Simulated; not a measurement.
## C$_{2}$H$_{3}$AlO: single-point calculation

The run: single-point calculation of C$_{2}$H$_{3}$AlO, multiplicity 2. Method and program: UKS r2SCANh/pcseg-2.

The geometry comes from this level: PBE0-D4/def2-TZVP.

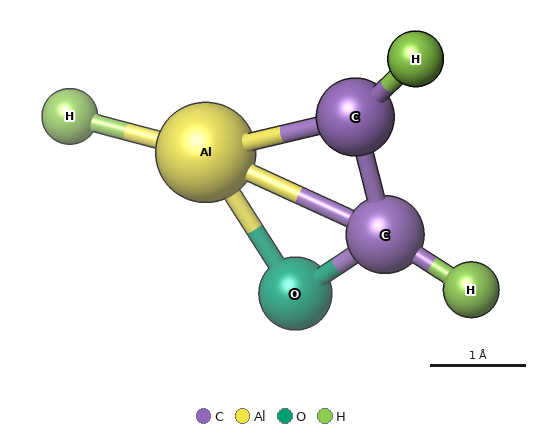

Fig. 1: The structure (ball-and-stick view, seen at a tilt). Sticks mark near contacts.

## Input
```yaml
crystal:
  periodic: [false, false, false]
  atoms:
    - {symbol: C, position_ang: [-0.736860, 0.412440, -0.408761]}
    - {symbol: C, position_ang: [-0.022471, 0.626234, 0.717675]}
    - {symbol: Al, position_ang: [0.912946, -0.878048, 0.054796]}
    - {symbol: O, position_ang: [-0.335368, -0.645430, -1.187844]}
    - {symbol: H, position_ang: [-1.595273, 0.966472, -0.791079]}
    - {symbol: H, position_ang: [-0.213918, 1.413687, 1.427912]}
    - {symbol: H, position_ang: [2.052144, -1.963457, 0.141601]}
basis:
  gaussian: {orbitals: pcseg-2, fitting: {mean_field: def2-universal-jkfit}}
magnetization: {spin_polarized: true, initial_magnetization: 1}
hamiltonian: {xc: {name: r2SCANh}}
accuracy: high
scf: {lower_state_search: light}
```

Launched with:
```bash
dft run in.yaml --threads 2 --pin off --events-out ev --progress --plain --max-ram 4352MiB
```

## The program's output
```
Error: a molecule whose nuclei and cores have a total charge of 36 cannot have a net charge of 0 together with 1 unpaired electrons
```

## Outcome

| quantity | value |
| --- | --- |
| outcome | refused by the program |
| hardware | 2 threads of Arm Neoverse V1, 23 GiB of memory available, shared host |

The input was spoiled on purpose: the charge and multiplicity don't fit the number of electrons. The program refused the input: “a molecule whose nuclei and cores have a total charge of 36 cannot have a net charge of 0 together with 1 unpaired electrons”

Run time: the run behind this (7 atoms in its input) lasted 0.05 s of wall time on 2 threads of Arm Neoverse V1. The machine was shared, so the time is rough. The program was a development build.
